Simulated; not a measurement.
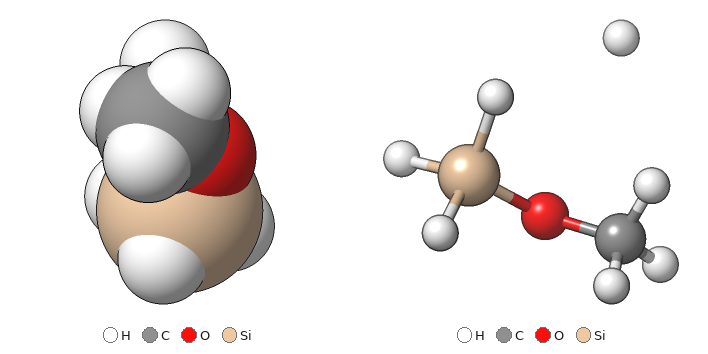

The same structure drawn twice, from different directions.

The species is neutral and a spin doublet. Computed geometry: PBE0-D4/def2-TZVP optimisation. No frequency run is at hand to confirm it as a minimum.

Describe the molecule.

It has 10 atoms: 1 carbon, 7 hydrogen, 1 oxygen and 1 silicon (CH₇OSi). Judged by distances it falls into 2 fragments: CH6OSi, H. The point group is C1. It is an open-shell species. Coordination: 1 C tetrahedral; 1 O bent; 1 Si tetrahedral.

Run time: the PBE0-D4/def2-TZVP run behind this (10 atoms in its input) took 95 s of wall time on 4 threads of Arm Neoverse V1. The host was shared, and the program was a development build.
